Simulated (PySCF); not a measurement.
# C6H7FNSi (doublet): what the fields show

```xyz
16

C     2.5208   -0.9527   -0.4117
C     1.2029   -0.8549   -0.2566
C     0.4825    0.3529    0.0389
C     0.9625    1.6306    0.2600
C    -0.1649    2.4148    0.5054
C    -1.2849    1.6639    0.4386
N    -0.9002    0.3656    0.1491
Si   -1.9910   -0.9794   -0.0415
F    -3.4415   -0.3346    0.1820
H     2.9905   -1.8945   -0.6324
H     3.1709   -0.1004   -0.3240
H     0.5858   -1.7401   -0.3546
H     1.9854    1.9447    0.2477
H    -2.3160    1.9168    0.5674
H    -1.8257   -1.9495    1.0279
H    -1.9847   -1.4743   -1.4077
```

Geometry: GFN2-xTB.

The calculation used UKS B3LYP, pcH-1 on C F H N Si, non-relativistic, mean-field spin-orbit, GIAO (PySCF 2.14.0, density-fitted response routines).

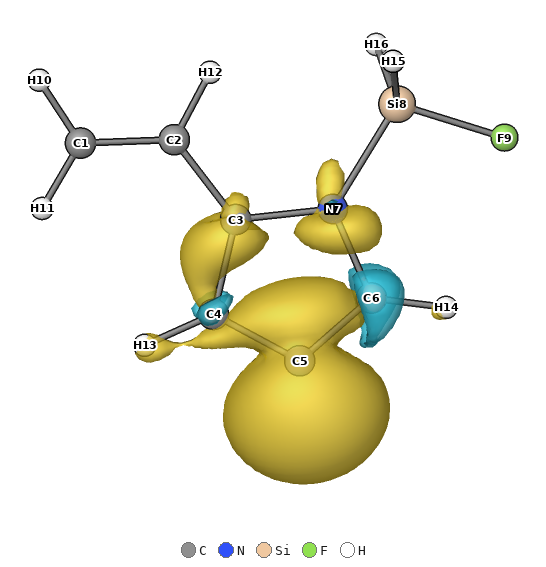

Figure 1. Isosurfaces of the spin density (α minus β) at +0.015 (yellow) and −0.015 e/Å³ (cyan), seen across its widest extent.

> Where is the unpaired spin?

The unpaired spin (1 electron) lies mostly on C5 (about 0.8), in electrons by Hirshfeld's partition.

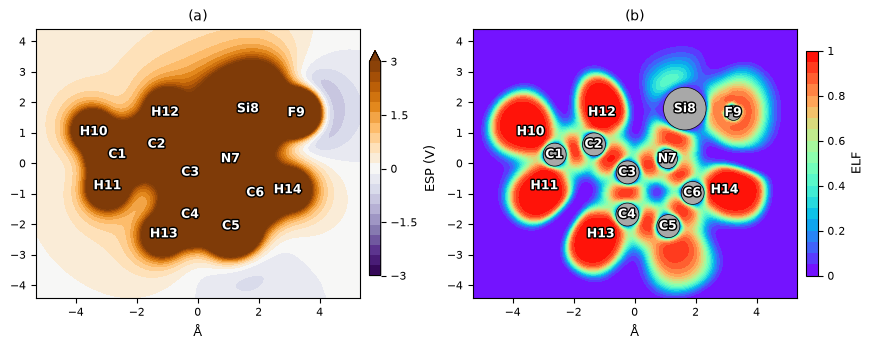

Figure 2. (a) electrostatic potential; (b) ELF on the plane of atoms H10, C1 and H11. Grey discs cover the atomic cores in the ELF map.

> What does the map show?

- The plane passes through C, N, Si, F and H nuclei.
- C–C (1.33 Å): the ELF peaks at about 0.95 between the atoms; a multiple bond.
- C–N (1.38 Å): the ELF peaks at about 0.90 between the atoms: a covalent bond.
- Si–F (1.60 Å): the ELF peaks at about 0.85 in the valence shell of F, 0.5 Å from its nucleus, and is about 0.50 at the midpoint.
- Si–N (1.74 Å): the ELF peaks at about 0.95 between the atoms: a polar covalent bond.
- C–H (1.07 Å): the ELF climbs to about 1 towards the hydrogen, as it does in any bond to H (a covalent bond by its length).
- The ELF also peaks beside C5 and F9, away from the bonds: non-bonding electrons, paired or unpaired.
- In this plane, outside the dense part of the molecule, the potential is most negative (−0.8 V) near F9.

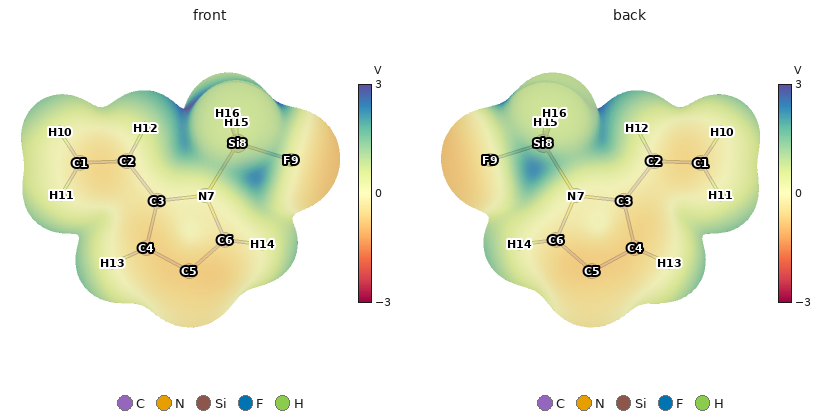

Figure 3. The electrostatic potential painted on the density surface at 0.004 e/bohr³, seen from the front and from behind; red is negative and blue positive.

> Which sites attract a positive test charge, and which a negative one?

A positive charge is drawn to the negative regions and a negative charge to the positive ones. The most negative region (about −0.8 V) lies over F9, the most positive (about +2.9 V) over Si8.

Time and hardware: the PySCF run behind this (16 atoms in its input) took 1.9 min of wall time on one thread of Arm Neoverse V2, with a peak memory of 1 GiB. The host was shared with other jobs.
